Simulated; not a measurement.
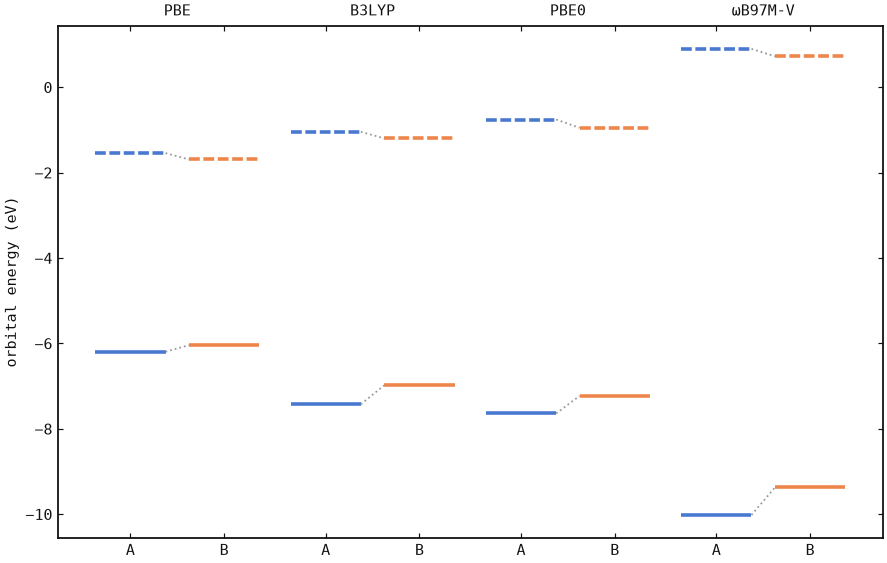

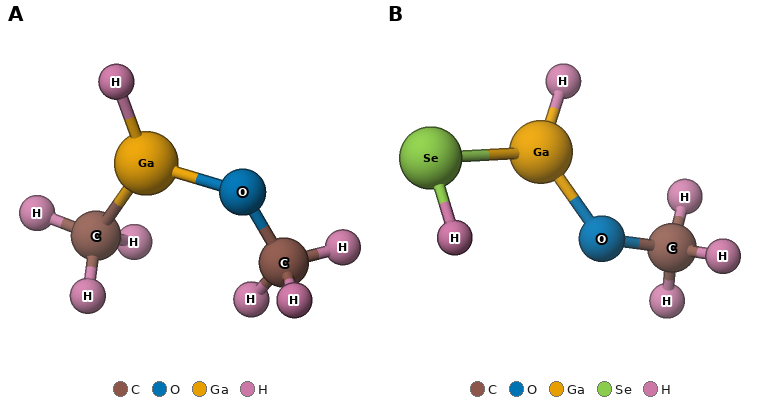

One change: A, C₂H₇GaO (SMILES C[O][GaH][CH3]), becomes B, CH₅GaOSe (SMILES C[O][GaH][SeH]). CH₃ on Ga is replaced by SeH. HOMO (solid) and LUMO (dashed) computed in def2-TZVPP at PBE0-D4/def2-TZVP geometries, both minima by their frequencies, gas phase. Empty levels above zero depend strongly on the basis.

**What does the change do to HOMO and LUMO?**

PBE: the HOMO rises by 0.16 eV, the LUMO falls by 0.15 eV, and the separation goes from 4.65 to 4.35 eV. B3LYP: the HOMO rises by 0.44 eV, the LUMO falls by 0.15 eV, and the separation goes from 6.38 to 5.79 eV. PBE0: the HOMO rises by 0.41 eV, the LUMO falls by 0.19 eV, and the separation goes from 6.88 to 6.28 eV. ωB97M-V: the HOMO rises by 0.64 eV, the LUMO falls by 0.17 eV, and the separation goes from 10.92 to 10.10 eV.

**Do the functionals agree on the effect?**

They agree on the direction for both levels; the HOMO shift lies between 0.16 and 0.64 eV and the LUMO shift between −0.19 and −0.15 eV, while the separations themselves differ by up to 6.3 eV between functionals.

Note: one conformer of each flexible molecule.
